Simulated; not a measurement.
Consider CH5AlFN···CH4.

Input file:

```
crystal:
  periodic: [false, false, false]
  atoms:
    - {symbol: Al, position_ang: [-0.837496, 0.761177, 0.164690]}
    - {symbol: C, position_ang: [1.967119, -0.600143, 0.494949]}
    - {symbol: C, position_ang: [-0.755372, 0.396065, -1.735946]}
    - {symbol: F, position_ang: [-0.124013, 2.122565, 0.786515]}
    - {symbol: H, position_ang: [1.078398, -1.046251, 0.948587]}
    - {symbol: N, position_ang: [-1.764011, -0.209448, 1.308925]}
    - {symbol: H, position_ang: [2.843043, -0.962052, 1.032989]}
    - {symbol: H, position_ang: [1.935613, 0.488089, 0.576404]}
    - {symbol: H, position_ang: [2.035541, -0.893468, -0.552013]}
    - {symbol: H, position_ang: [-1.541813, 0.936585, -2.271848]}
    - {symbol: H, position_ang: [-0.887159, -0.667673, -1.951316]}
    - {symbol: H, position_ang: [0.199950, 0.712625, -2.161847]}
    - {symbol: H, position_ang: [-2.287883, -1.034937, 1.070311]}
    - {symbol: H, position_ang: [-1.861818, -0.003232, 2.289501]}
basis:
  gaussian: {orbitals: def2-TZVPP}
hamiltonian: {xc: pbe0, dispersion: d4}
output: {orbitals: {seedname: orbitals}}
```

Run with:

```sh
dft run in.yaml --threads 8 --pin off --events-out ev --progress --plain --max-ram 19148MiB
```

The product side of a reaction path; geometry: PBE0-D4/def2-TZVP.

All numbers below come from RKS PBE0-D4/def2-TZVPP.

What will maps of the electron density and electron localisation function show?

Al–F (1.66 Å): ρ is about 0.89 e/Å³ halfway; the ELF peaks at about 0.85 in the valence shell of F, 0.5 Å from its nucleus, and is about 0.30 at the midpoint.
Al–N (1.76 Å): ρ at the midpoint is about 0.88 e/Å³; the ELF peaks at about 0.90 in the valence shell of N, 0.7 Å from its nucleus, and is about 0.65 at the midpoint.
C–Al (1.94 Å): ρ is about 0.74 e/Å³ halfway; the ELF peaks at about 0.95 in the valence shell of C, 0.7 Å from its nucleus, and is about 0.85 at the midpoint.
N–H (1.01 Å): the density is about 2.9 e/Å³ at the midpoint; the ELF climbs to about 1 towards the hydrogen, as it does in any bond to H: a covalent bond by its length.

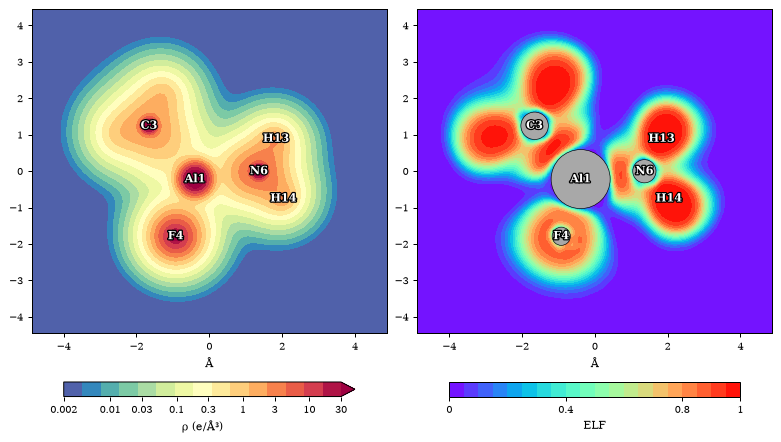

Computed electron density and electron localisation function on the plane of atoms Al1, N6 and H14, in this order. Grey discs cover the atomic cores in the ELF map. 

Timing: the PBE0-D4/def2-TZVPP run behind this (14 atoms in its input) took 2 s on 8 threads of Arm Neoverse V1. The host was shared, so the time is rough. The program was a development build.
